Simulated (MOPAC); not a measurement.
# C3H3F3 (SMILES F/C=C(/F)CF): PM7

What is the adiabatic ionisation energy of C3H3F3 at PM7? 

The results are computed with MOPAC 23.2.5.

3 further runs of the same task are left out: 1 that didn't finish, 2 set aside as unsound or not needed.

**1. The structure to begin with**

The species is C3H3F3 (9 atoms), meant as a singlet with charge 0. As SMILES, `F/C=C(/F)CF`. All atoms were displaced at random from a relaxed shape. The run starts from this shape.

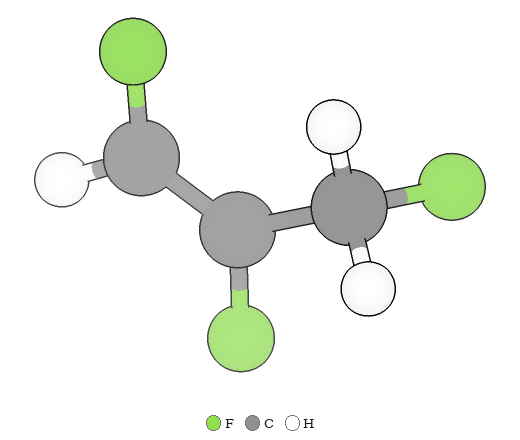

Viewed from a chosen angle; fluorine green, carbon grey, hydrogen white.

**2. A structure relaxation at PM7**

Contents of job.mop:

```
EF CYCLES=300 GRADIENTS PRECISE SINGLET CHARGE=0 GNORM=0.02 DISP PM7 AUX(PRECISION=9) THREADS=1
optimise of C3H3F3

F     -1.757898    -1.112683     0.090520
C     -0.622515    -1.096831    -0.581643
C      0.306860    -0.212920    -0.351987
F      1.458656    -0.246071    -1.084318
C      0.266106     0.875695     0.668940
F      0.200964     2.111659     0.052696
H     -0.528909    -1.882320    -1.316616
H      1.177492     0.856532     1.264235
H     -0.607373     0.744878     1.317386
```

Command:

```sh
$ mopac job.mop
```

job.out:

```text
MOPAC v23.2.5
PM7 CALCULATION RESULTS
[...]
 *  GNORM      - EXIT WHEN GRADIENT NORM DROPS BELOW 0.020
[...]
           Empirical Formula: C3 H3 F3  =     9 atoms
      MOLECULAR POINT GROUP   :   C1
[...]
 CYCLE:     1 TIME:   0.000 TIME LEFT:  2.00D  GRAD.:   321.947 HEAT: -116.7707
[...]
 CYCLE:    94 TIME:   0.000 TIME LEFT:  2.00D  GRAD.:     0.012 HEAT: -122.8732
[...]
     SCF FIELD WAS ACHIEVED
[...]
                              SUM =       -122.87319 KCAL/MOL = FINAL HEAT OF FORMATION
          TOTAL ENERGY            =      -1805.14943 EV
          ELECTRONIC ENERGY       =      -4937.49736 EV
          CORE-CORE REPULSION     =       3132.34793 EV
          COSMO AREA              =        112.65 SQUARE ANGSTROMS
          COSMO VOLUME            =         97.95 CUBIC ANGSTROMS
          GRADIENT NORM           =          0.01199          =       0.00400 PER ATOM
          IONIZATION POTENTIAL    =         10.668885 EV
          HOMO LUMO ENERGIES (EV) =        -10.669 -0.039
          NO. OF FILLED LEVELS    =         18
          MOLECULAR WEIGHT        =         96.0519         POINT GROUP:  Cs
[...]
                             CARTESIAN COORDINATES
   1    F       -1.575385430    -1.402422870     0.310196174
   2    C       -0.563996374    -1.239078263    -0.533938219
   3    C        0.166891155    -0.118542483    -0.441220498
   4    F        1.176313601     0.049196261    -1.280328526
   5    C       -0.019374349     1.009222732     0.526450499
   6    F        0.920345188     1.958704980     0.290430896
   7    H       -0.431175077    -2.062440089    -1.236950871
   8    H        0.083846225     0.654482408     1.584643090
   9    H       -1.034631519     1.471416882     0.417661845
           Empirical Formula: C3 H3 F3  =     9 atoms
      MOLECULAR POINT GROUP   :   Cs
[...]
              NET ATOMIC CHARGES AND DIPOLE CONTRIBUTIONS
  ATOM NO.   TYPE          CHARGE      No. of ELECS.   s-Pop       p-Pop
    1          F          -0.151408        7.1514     1.96649     5.18492
    2          C          -0.054346        4.0543     1.12182     2.93253
    3          C           0.074287        3.9257     1.11054     2.81518
    4          F          -0.126249        7.1262     1.96686     5.15939
    5          C          -0.081722        4.0817     1.10085     2.98087
    6          F          -0.168319        7.1683     1.97023     5.19808
    7          H           0.184150        0.8159     0.81585
    8          H           0.161783        0.8382     0.83822
    9          H           0.161824        0.8382     0.83818
 DIPOLE           X         Y         Z       TOTAL
 POINT-CHG.    -1.218    -0.880     0.553     1.601
 HYBRID         0.175     0.129    -0.077     0.231
 SUM           -1.043    -0.752     0.476     1.371
[...]
 * JOB ENDED NORMALLY *
[...]
```

It took 0.14 s on 1 thread of Intel Xeon 6975P-C (Granite Rapids), shared host.

Step by step:

```
step  energy from the first frame kept (eV)  largest force (eV/Å)
   0                                 0.0000               10.3160
   4                                -0.2384                0.6373
   8                                -0.2526                0.3142
  12                                -0.2567                0.0376
  16                                -0.2573                0.0175
  20                                -0.2574                0.0020
  24                                -0.2574                0.0012
  28                                -0.2574                0.0046
  32                                -0.2576                0.0149
  36                                -0.2580                0.2023
  40                                -0.2591                0.0488
  44                                -0.2597                0.0363
  48                                -0.2605                0.0985
  52                                -0.2614                0.0642
  56                                -0.2623                0.0296
  60                                -0.2630                0.1609
  64                                -0.2637                0.0758
  68                                -0.2641                0.0204
  72                                -0.2644                0.0121
  76                                -0.2645                0.0188
  80                                -0.2646                0.0151
  84                                -0.2646                0.0097
  88                                -0.2646                0.0006
  92                                -0.2646                0.0009
  93                                -0.2646                0.0004
```

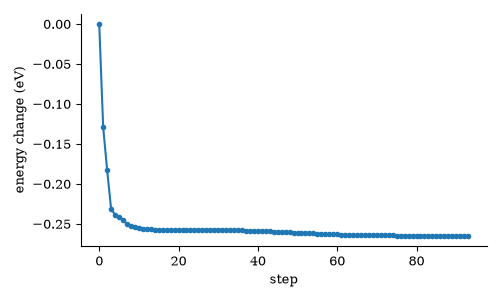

Energy along the run.

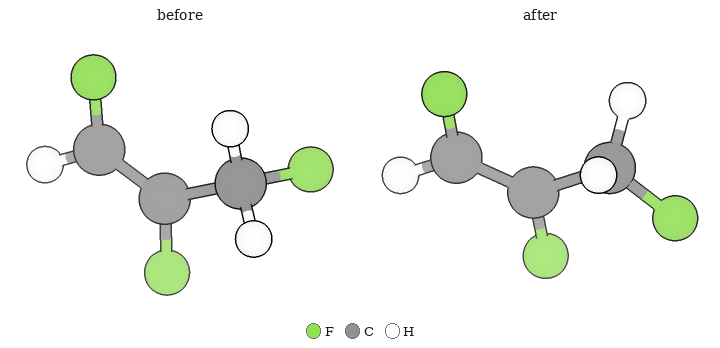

Before and after, at one scale.

After the run. Bond lengths: F1–C2 1.327 Å, C2–C3 1.341 Å, C3–F4 1.323 Å, C3–C5 1.498 Å, C5–F6 1.357 Å, C2–H7 1.091 Å, C5–H8 1.121 Å, C5–H9 1.121 Å. Some angles: F1–C2–C3 118.3°, C2–C3–F4 118.5°, C2–C3–C5 127.3°, F4–C3–C5 114.1°, C3–C5–F6 109.2°, F1–C2–H7 114.2°, C3–C2–H7 127.5°, C3–C5–H8 111.1°, C3–C5–H9 111.1°, F6–C5–H8 108.8°.

**3. The doublet cation: a structure relaxation at PM7**

Contents of c3h3f3.mop:

```
PM7 DISP DOUBLET GNORM=0.05 UHF CHARGE=1 CYCLES=300 AUX(PRECISION=6) T=10M THREADS=1
C3H3F3, PM7

F -1.575385 1 -1.402423 1 0.310196 1
C -0.563996 1 -1.239078 1 -0.533938 1
C 0.166891 1 -0.118542 1 -0.441220 1
F 1.176314 1 0.049196 1 -1.280329 1
C -0.019374 1 1.009223 1 0.526450 1
F 0.920345 1 1.958705 1 0.290431 1
H -0.431175 1 -2.062440 1 -1.236951 1
H 0.083846 1 0.654482 1 1.584643 1
H -1.034632 1 1.471417 1 0.417662 1
```

Command:

```sh
$ mopac c3h3f3.mop
```

c3h3f3.out:

```text
MOPAC v23.2.5
PM7 CALCULATION RESULTS
[...]
 *  GNORM      - EXIT WHEN GRADIENT NORM DROPS BELOW 0.050
[...]
           Empirical Formula: C3 H3 F3  =     9 atoms
      MOLECULAR POINT GROUP   :   Cs
[...]
 CYCLE:     1 TIME:   0.000 TIME LEFT: 10.00M  GRAD.:   202.861 HEAT:  114.9153
[...]
 CYCLE:    45 TIME:   0.000 TIME LEFT: 10.00M  GRAD.:     0.050 HEAT:  108.0697
[...]
     SCF FIELD WAS ACHIEVED
[...]
                              SUM =        108.06974 KCAL/MOL = FINAL HEAT OF FORMATION
          TOTAL ENERGY            =      -1795.13448 EV
          ELECTRONIC ENERGY       =      -4916.20176 EV
          CORE-CORE REPULSION     =       3121.06728 EV
          COSMO AREA              =        113.44 SQUARE ANGSTROMS
          COSMO VOLUME            =         98.66 CUBIC ANGSTROMS
          GRADIENT NORM           =          0.04995          =       0.01665 PER ATOM
          IONIZATION POTENTIAL    =         17.181739 EV
          ALPHA SOMO LUMO (EV)    =        -17.182 -7.698
          BETA  SOMO LUMO (EV)    =        -18.951 -9.326
          NO. OF ALPHA ELECTRONS  =         18
          NO. OF BETA  ELECTRONS  =         17
          MOLECULAR WEIGHT        =         96.0519         POINT GROUP:  Cs
[...]
                             CARTESIAN COORDINATES
   1    F       -1.569348220    -1.411883355     0.301817219
   2    C       -0.590103267    -1.279279054    -0.536083872
   3    C        0.186541002    -0.079817702    -0.434265427
   4    F        1.162305486     0.033375737    -1.282124145
   5    C       -0.002513590     1.022864178     0.516365465
   6    F        0.929676889     1.976605382     0.301092098
   7    H       -0.429890658    -2.105644448    -1.266464926
   8    H        0.051604424     0.674251235     1.603481674
   9    H       -1.045492502     1.484901684     0.444434751
           Empirical Formula: C3 H3 F3  =     9 atoms
      MOLECULAR POINT GROUP   :   Cs
[...]
              NET ATOMIC CHARGES AND DIPOLE CONTRIBUTIONS
  ATOM NO.   TYPE          CHARGE      No. of ELECS.   s-Pop       p-Pop
    1          F          -0.023841        7.0238     1.96558     5.05827
    2          C           0.186003        3.8140     1.20788     2.60612
    3          C           0.333471        3.6665     1.19184     2.47469
    4          F          -0.004011        7.0040     1.96699     5.03702
    5          C          -0.175019        4.1750     1.11166     3.06335
    6          F          -0.061295        7.0613     1.97275     5.08855
    7          H           0.252943        0.7471     0.74706
    8          H           0.245841        0.7542     0.75416
    9          H           0.245907        0.7541     0.75409
 DIPOLE           X         Y         Z       TOTAL
 POINT-CHG.    -2.220    -2.929     0.051     3.675
 HYBRID         0.164     0.038    -0.128     0.212
 SUM           -2.056    -2.890    -0.077     3.548
[...]
                    (S**2)  =    0.751540
[...]
 * JOB ENDED NORMALLY *
[...]
```

It took 0.08 s on 1 thread of Intel Xeon 6975P-C (Granite Rapids), shared host.

Step by step:

```
step  energy from the first frame kept (eV)  largest force (eV/Å)
   0                                 0.0000                6.2228
   2                                -0.2652                1.3336
   4                                -0.2923                0.3496
   6                                -0.2929                0.4981
   8                                -0.2962                0.1685
  10                                -0.2966                0.0924
  12                                -0.2968                0.0139
  14                                -0.2968                0.0069
  16                                -0.2968                0.0064
  18                                -0.2968                0.0029
  20                                -0.2968                0.0228
  22                                -0.2968                0.0051
  24                                -0.2968                0.0065
  26                                -0.2968                0.0093
  28                                -0.2968                0.0037
  30                                -0.2968                0.0044
  32                                -0.2968                0.0035
  34                                -0.2968                0.0041
  36                                -0.2968                0.0046
  38                                -0.2969                0.0033
  40                                -0.2969                0.0019
  42                                -0.2969                0.0014
  44                                -0.2969                0.0014
```

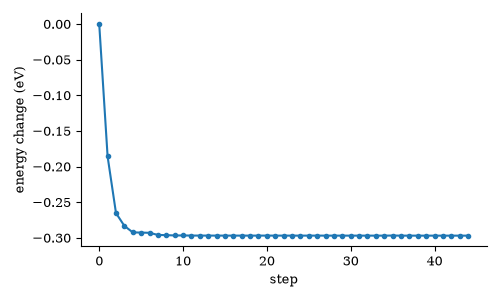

Energy along the run.

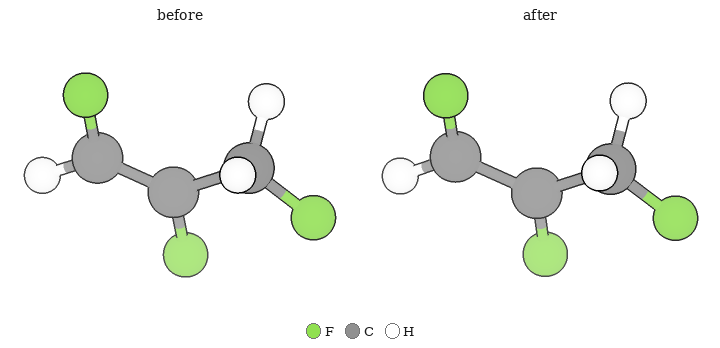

Before and after, at one scale.

After the run. Bond lengths: F1–C2 1.296 Å, C2–C3 1.433 Å, C3–F4 1.298 Å, C3–C5 1.468 Å, C5–F6 1.351 Å, C2–H7 1.114 Å, C5–H8 1.143 Å, C5–H9 1.143 Å. Some angles: F1–C2–C3 116.7°, C2–C3–F4 115.7°, C2–C3–C5 127.2°, F4–C3–C5 117.0°, C3–C5–F6 109.8°, F1–C2–H7 117.2°, C3–C2–H7 126.1°, C3–C5–H8 112.4°, C3–C5–H9 112.4°, F6–C5–H8 109.5°.

**4. Results**

At PM7:

| quantity | value |
| --- | --- |
| run 1, PM7: total energy at the end | -66.33802 Eh |
| run 1, PM7: dipole moment | 1.37 D |
| run 1, PM7: HOMO energy | -10.67 eV |
| run 1, PM7: LUMO energy | -0.04 eV |
| run 1, PM7: HOMO–LUMO gap | 10.63 eV |
| run 1, PM7: dispersion energy | -1.59 kJ/mol |
| run 1, PM7: heat of formation | -122.9 kcal/mol |
| doublet cation: total energy at the end | -65.96998 Eh |
| doublet cation: HOMO energy (over α and β) | -17.18 eV |
| doublet cation: LUMO energy (over α and β) | -9.33 eV |
| doublet cation: dispersion energy | -1.63 kJ/mol |
| doublet cation: heat of formation | 108.1 kcal/mol |
| doublet cation: ⟨S²⟩ | 0.752 |
| adiabatic ionisation energy (to the doublet cation, no zero-point term) | 10.015 eV |

In words: The adiabatic ionisation energy (to the doublet cation, no zero-point term) is 10.01 eV (966 kJ/mol). The optimisation (run 1, PM7) took 93 steps and changed the energy by -0.265 eV. The optimisation (doublet cation) took 44 steps and changed the energy by -0.297 eV.
